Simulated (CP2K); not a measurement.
# AlI (iodoaluminum), step by step

We compute energy and forces (r2SCAN/TZVP-MOLOPT-SCAN-GTH), then energy and forces (r2SCAN/TZVP-MOLOPT-SCAN-GTH), then energy and forces (r2SCAN/TZVP-MOLOPT-SCAN-GTH) of AlI (iodoaluminum). The setting varied is the vacuum round the molecule. 

Program for the calculation: CP2K 2026.2.

2 further runs of the same task are left out: 2 set aside as unsound or not needed.

### 1 The structure to begin with

AlI has 2 atoms, charge 0, and is taken as a singlet. As SMILES, `[Al][I]`. The bond length is the measured one.

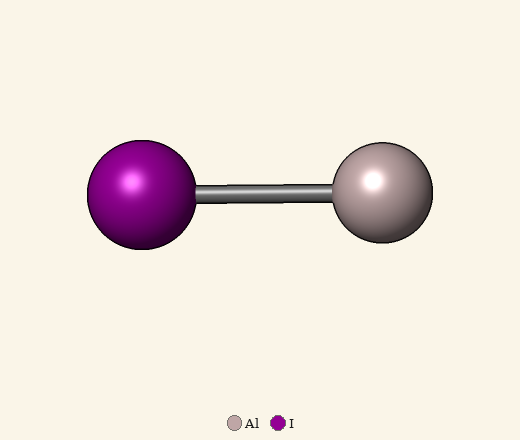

The structure, seen from a chosen angle (aluminium light grey, iodine purple).

### 2 Energy and gradient at r2SCAN/TZVP-MOLOPT-SCAN-GTH (core potential) (run 3)

File molecule.inp:

```
&FORCE_EVAL
   METHOD QS
   &DFT
      BASIS_SET_FILE_NAME BASIS_MOLOPT_UZH
      POTENTIAL_FILE_NAME POTENTIAL_UZH
      CHARGE 0
      MULTIPLICITY 1
      # Quickstep
      &QS
         METHOD GPW
         EPS_DEFAULT 1.0E-10
      &END
      # plane-wave cutoff in Ry
      &MGRID
         CUTOFF 500
         REL_CUTOFF 50
         NGRIDS 4
      &END
      # isolated system
      &POISSON
         PERIODIC XYZ
         POISSON_SOLVER PERIODIC
      &END
      &SCF
         SCF_GUESS ATOMIC
         EPS_SCF 1.0E-06
         MAX_SCF 150
         ADDED_MOS 5
         &DIAGONALIZATION
            ALGORITHM STANDARD
         &END
         &MIXING
            METHOD PULAY_MIXING
            ALPHA 0.2
            NBUFFER 4
         &END
      &END
      # exchange and correlation
      &XC
         &XC_FUNCTIONAL
            &MGGA_X_R2SCAN
            &END
            &MGGA_C_R2SCAN
            &END
         &END
      &END
      # extra output
      &PRINT
         &MOMENTS
            PERIODIC F
            REFERENCE COM
            MAX_MOMENT 1
         &END
         &MO ON
            ENERGIES T
            OCCUPATION_NUMBERS T
            NDIGITS 6
            &EACH
               QS_SCF 0
            &END
            ADD_LAST NUMERIC
         &END
         &HIRSHFELD OFF
         &END
      &END
   &END
   # atoms, cell and kinds
   &SUBSYS
      &CELL
         ABC [angstrom] 8 8 10.5
         PERIODIC XYZ
      &END
      &COORD
         Al     4.000000     4.000000     3.981449
         I      4.000000     4.000000     6.518551
      &END
      &KIND Al
         BASIS_SET TZVP-MOLOPT-SCAN-GTH-q3
         POTENTIAL GTH-SCAN-q3
      &END
      &KIND I
         BASIS_SET TZVP-MOLOPT-SCAN-GTH-q7
         POTENTIAL GTH-SCAN-q7
      &END
   &END
   # extra output
   &PRINT
      &FORCES ON
      &END
   &END
&END
&GLOBAL
   PROJECT_NAME molecule
   RUN_TYPE ENERGY_FORCE
   PRINT_LEVEL MEDIUM
&END
```

Command:

```
$ OMP_NUM_THREADS=2 cp2k.psmp molecule.inp > molecule.out
```

What it wrote (excerpt; [...] marks lines left out):

```text
CP2K| version string:                                       CP2K version 2026.2
[...]
 GLOBAL| Method name                                                        CP2K
[...]
 GLOBAL| Run type                                                   ENERGY_FORCE
[...]
 DFT| Spin restricted Kohn-Sham (RKS) calculation                            RKS
 DFT| Multiplicity                                                             1
[...]
 DFT| Charge                                                                   0
[...]
 FUNCTIONAL| MGGA_X_R2SCAN:
[...]
 FUNCTIONAL| MGGA_C_R2SCAN:
[...]
 QS| Method:                                                                 GPW
[...]
 QS| Density cutoff [a.u.]:                                                250.0
[...]
 QS| Relative density cutoff [a.u.]:                                        25.0
[...]
                             - Atoms:                                          2
[...]
                             - Spherical basis functions:                     34
[...]
 Number of electrons:                                                         10
[...]
     1 NoMix/Diag. 0.20E+00    1.7     0.43630620       -13.4842586774 -1.35E+01
[...]
    17 Pulay/Diag. 0.20E+00    2.0     0.00000047       -13.5472512045  6.14E-07
  *** SCF run converged in    17 steps ***
[...]
  Overlap energy of the core charge distribution:               0.00000000010589
  Self energy of the core charge distribution:                -30.35462926492597
  Core Hamiltonian energy:                                      5.99857845038038
  Hartree energy:                                              13.73863108075842
  Exchange-correlation energy:                                 -2.92983147080206
  Total energy:                                               -13.54725120448335
[...]
                     Mulliken Population Analysis
 #  Atom  Element  Kind  Atomic population                           Net charge
       1     Al       1          2.729192                              0.270808
       2     I        2          7.270808                             -0.270808
 # Total charge                             10.000000                 -0.000000
[...]
  Dipole moment [Debye]
    X=  0.8312892E-09 Y=  0.8299361E-09 Z= -0.1535715E+01  Total=      1.5357148
 ENERGY| Total FORCE_EVAL ( QS ) energy [hartree]            -13.547250909341615
 FORCES| Atomic forces [hartree/bohr]
 FORCES|   Atom     x               y               z               |f|
 FORCES|      1  8.41682445E-13  8.57224810E-13 -1.65927889E-03   1.65927889E-03
 FORCES|      2 -7.03261908E-10 -7.00061754E-10  1.66512532E-03   1.66512532E-03
 FORCES| Sum    -7.02420226E-10 -6.99204530E-10  5.84643538E-06
 FORCES| Total atomic force                                       5.84643546E-06
[...]
```

It took 39 s on 2 threads of Intel Xeon Platinum 8275CL at 3.00GHz (Skylake/Cascade Lake), shared host; peak memory 1.1 GiB.

### 3 Energy and gradient at r2SCAN/TZVP-MOLOPT-SCAN-GTH (core potential) (run 4)

File job.inp:

```
&FORCE_EVAL
   METHOD QUICKSTEP
   &DFT
      BASIS_SET_FILE_NAME BASIS_MOLOPT_UZH
      POTENTIAL_FILE_NAME POTENTIAL_UZH
      CHARGE 0
      MULTIPLICITY 1
      &QS
         METHOD GPW
         EPS_DEFAULT 1.0E-10
      &END QS
      &MGRID
         CUTOFF 500
         REL_CUTOFF 50
         NGRIDS 4
      &END MGRID
      &POISSON
         PERIODIC XYZ
         POISSON_SOLVER PERIODIC
      &END POISSON
      &SCF
         SCF_GUESS ATOMIC
         EPS_SCF 1.0E-06
         MAX_SCF 150
         ADDED_MOS 5
         &DIAGONALIZATION
            ALGORITHM STANDARD
         &END DIAGONALIZATION
         &MIXING
            METHOD PULAY_MIXING
            ALPHA 0.2
            NBUFFER 4
         &END MIXING
      &END SCF
      # functional
      &XC
         &XC_FUNCTIONAL
            &MGGA_X_R2SCAN
            &END MGGA_X_R2SCAN
            &MGGA_C_R2SCAN
            &END MGGA_C_R2SCAN
         &END XC_FUNCTIONAL
      &END XC
      &PRINT
         &MOMENTS
            PERIODIC F
            REFERENCE COM
            MAX_MOMENT 1
         &END MOMENTS
         &MO ON
            ENERGIES T
            OCCUPATION_NUMBERS T
            NDIGITS 6
            &EACH
               QS_SCF 0
            &END EACH
            ADD_LAST NUMERIC
         &END MO
         &HIRSHFELD OFF
         &END HIRSHFELD
      &END PRINT
   &END DFT
   # atoms, cell and kinds
   &SUBSYS
      # vacuum box
      &CELL
         ABC [angstrom] 10 10 12.5
         PERIODIC XYZ
      &END CELL
      &COORD
         Al     5.000000     5.000000     4.981449
         I      5.000000     5.000000     7.518551
      &END COORD
      &KIND Al
         BASIS_SET TZVP-MOLOPT-SCAN-GTH-q3
         POTENTIAL GTH-SCAN-q3
      &END KIND
      &KIND I
         BASIS_SET TZVP-MOLOPT-SCAN-GTH-q7
         POTENTIAL GTH-SCAN-q7
      &END KIND
   &END SUBSYS
   &PRINT
      &FORCES ON
      &END FORCES
   &END PRINT
&END FORCE_EVAL

&GLOBAL
   PROJECT_NAME job
   RUN_TYPE ENERGY_FORCE
   PRINT_LEVEL MEDIUM
&END GLOBAL
```

Command:

```
$ OMP_NUM_THREADS=2 cp2k.psmp -i job.inp -o job.out
```

What it wrote (excerpt; [...] marks lines left out):

```text
CP2K| version string:                                       CP2K version 2026.2
[...]
 GLOBAL| Method name                                                        CP2K
[...]
 GLOBAL| Run type                                                   ENERGY_FORCE
[...]
 DFT| Spin restricted Kohn-Sham (RKS) calculation                            RKS
 DFT| Multiplicity                                                             1
[...]
 DFT| Charge                                                                   0
[...]
 FUNCTIONAL| MGGA_X_R2SCAN:
[...]
 FUNCTIONAL| MGGA_C_R2SCAN:
[...]
 QS| Method:                                                                 GPW
[...]
 QS| Density cutoff [a.u.]:                                                250.0
[...]
 QS| Relative density cutoff [a.u.]:                                        25.0
[...]
                             - Atoms:                                          2
[...]
                             - Spherical basis functions:                     34
[...]
 Number of electrons:                                                         10
[...]
     1 NoMix/Diag. 0.20E+00    3.3     0.43663203       -13.4835647761 -1.35E+01
[...]
    20 Pulay/Diag. 0.20E+00    4.0     0.00000036       -13.5471431430  5.92E-07
  *** SCF run converged in    20 steps ***
[...]
  Overlap energy of the core charge distribution:               0.00000000010589
  Self energy of the core charge distribution:                -30.35462926492597
  Core Hamiltonian energy:                                      6.00061200754178
  Hartree energy:                                              13.73734194544573
  Exchange-correlation energy:                                 -2.93046783115732
  Total energy:                                               -13.54714314298989
[...]
  Dipole moment [Debye]
    X= -0.8763706E-09 Y= -0.8743654E-09 Z= -0.1512392E+01  Total=      1.5123915
 ENERGY| Total FORCE_EVAL ( QS ) energy [hartree]            -13.547143156898752
 FORCES| Atomic forces [hartree/bohr]
 FORCES|   Atom     x               y               z               |f|
 FORCES|      1 -1.69850737E-12 -1.69510005E-12 -1.83501704E-03   1.83501704E-03
 FORCES|      2  7.86014442E-10  7.84285236E-10  1.82249198E-03   1.82249198E-03
 FORCES| Sum     7.84315935E-10  7.82590136E-10 -1.25250562E-05
 FORCES| Total atomic force                                       1.25250562E-05
[...]
```

Wall time 87 s (2 threads of Intel Xeon Platinum 8275CL at 3.00GHz (Skylake/Cascade Lake), shared host); peak memory 1.9 GiB.

### 4 Energy and forces at r2SCAN/TZVP-MOLOPT-SCAN-GTH (core potential) (run 5)

File run.inp:

```
&GLOBAL
  PROJECT run
  RUN_TYPE ENERGY_FORCE
  PRINT_LEVEL MEDIUM
&END GLOBAL

&FORCE_EVAL
  METHOD QUICKSTEP
  &DFT
    BASIS_SET_FILE_NAME BASIS_MOLOPT_UZH
    POTENTIAL_FILE_NAME POTENTIAL_UZH
    &QS
      METHOD GPW
      EPS_DEFAULT 1.0E-10
    &END QS
    # real-space grids
    &MGRID
      CUTOFF 500
      REL_CUTOFF 50
      NGRIDS 4
    &END MGRID
    &POISSON
      PERIODIC XYZ
      POISSON_SOLVER PERIODIC
    &END POISSON
    &SCF
      SCF_GUESS ATOMIC
      EPS_SCF 1.0E-06
      MAX_SCF 150
      ADDED_MOS 5
      &DIAGONALIZATION
        ALGORITHM STANDARD
      &END DIAGONALIZATION
      &MIXING
        METHOD PULAY_MIXING
        ALPHA 0.2
        NBUFFER 4
      &END MIXING
    &END SCF
    &XC
      &XC_FUNCTIONAL
        &MGGA_X_R2SCAN
        &END MGGA_X_R2SCAN
        &MGGA_C_R2SCAN
        &END MGGA_C_R2SCAN
      &END XC_FUNCTIONAL
    &END XC
    # extra output
    &PRINT
      &MOMENTS
        PERIODIC F
        REFERENCE COM
        MAX_MOMENT 1
      &END MOMENTS
      &MO ON
        ENERGIES T
        OCCUPATION_NUMBERS T
        NDIGITS 6
        &EACH
          QS_SCF 0
        &END EACH
        ADD_LAST NUMERIC
      &END MO
      &HIRSHFELD OFF
      &END HIRSHFELD
    &END PRINT
  &END DFT
  # atoms, cell and kinds
  &SUBSYS
    &CELL
      ABC 13 13 15.5
      PERIODIC XYZ
    &END CELL
    &COORD
      Al     6.500000     6.500000     6.481449
      I      6.500000     6.500000     9.018551
    &END COORD
    &KIND Al
      BASIS_SET TZVP-MOLOPT-SCAN-GTH-q3
      POTENTIAL GTH-SCAN-q3
    &END KIND
    &KIND I
      BASIS_SET TZVP-MOLOPT-SCAN-GTH-q7
      POTENTIAL GTH-SCAN-q7
    &END KIND
  &END SUBSYS
  # extra output
  &PRINT
    &FORCES ON
    &END FORCES
  &END PRINT
&END FORCE_EVAL
```

Command:

```
$ OMP_NUM_THREADS=2 cp2k.psmp run.inp > run.out
```

What it wrote (excerpt; [...] marks lines left out):

```text
CP2K| version string:                                       CP2K version 2026.2
[...]
 GLOBAL| Method name                                                        CP2K
[...]
 GLOBAL| Run type                                                   ENERGY_FORCE
[...]
 DFT| Spin restricted Kohn-Sham (RKS) calculation                            RKS
 DFT| Multiplicity                                                             1
[...]
 DFT| Charge                                                                   0
[...]
 FUNCTIONAL| MGGA_X_R2SCAN:
[...]
 FUNCTIONAL| MGGA_C_R2SCAN:
[...]
 QS| Method:                                                                 GPW
[...]
 QS| Density cutoff [a.u.]:                                                250.0
[...]
 QS| Relative density cutoff [a.u.]:                                        25.0
[...]
                             - Atoms:                                          2
[...]
                             - Spherical basis functions:                     34
[...]
 Number of electrons:                                                         10
[...]
     1 NoMix/Diag. 0.20E+00    6.1     0.43664772       -13.4835553417 -1.35E+01
[...]
    21 Pulay/Diag. 0.20E+00    8.3     0.00000081       -13.5471565242  6.15E-07
  *** SCF run converged in    21 steps ***
[...]
  Overlap energy of the core charge distribution:               0.00000000010589
  Self energy of the core charge distribution:                -30.35462926492597
  Core Hamiltonian energy:                                      6.00066534932402
  Hartree energy:                                              13.73730704695939
  Exchange-correlation energy:                                 -2.93049965567596
  Total energy:                                               -13.54715652421264
[...]
  Dipole moment [Debye]
    X= -0.4125685E-09 Y= -0.4199543E-09 Z= -0.1507934E+01  Total=      1.5079343
 ENERGY| Total FORCE_EVAL ( QS ) energy [hartree]            -13.547155165211549
 FORCES| Atomic forces [hartree/bohr]
 FORCES|   Atom     x               y               z               |f|
 FORCES|      1  1.84159100E-12  1.83719557E-12 -1.85388988E-03   1.85388988E-03
 FORCES|      2  1.06153277E-10  1.03865794E-10  1.84954345E-03   1.84954345E-03
 FORCES| Sum     1.07994868E-10  1.05702989E-10 -4.34643001E-06
 FORCES| Total atomic force                                       4.34643002E-06
[...]
```

Wall time 3.1 min (2 threads of Intel Xeon Platinum 8275CL at 3.00GHz (Skylake/Cascade Lake), shared host); peak memory 3.8 GiB.

### 5 Outcome

| quantity | value |
| --- | --- |
| run 3, r2SCAN/TZVP-MOLOPT-SCAN-GTH: total energy | -13.54725 Eh |
| run 3, r2SCAN/TZVP-MOLOPT-SCAN-GTH: largest force on an atom | 0.086 eV/Å |
| run 4, r2SCAN/TZVP-MOLOPT-SCAN-GTH: total energy | -13.54714 Eh |
| run 4, r2SCAN/TZVP-MOLOPT-SCAN-GTH: largest force on an atom | 0.094 eV/Å |
| run 5, r2SCAN/TZVP-MOLOPT-SCAN-GTH: total energy | -13.54716 Eh |
| run 5, r2SCAN/TZVP-MOLOPT-SCAN-GTH: largest force on an atom | 0.095 eV/Å |
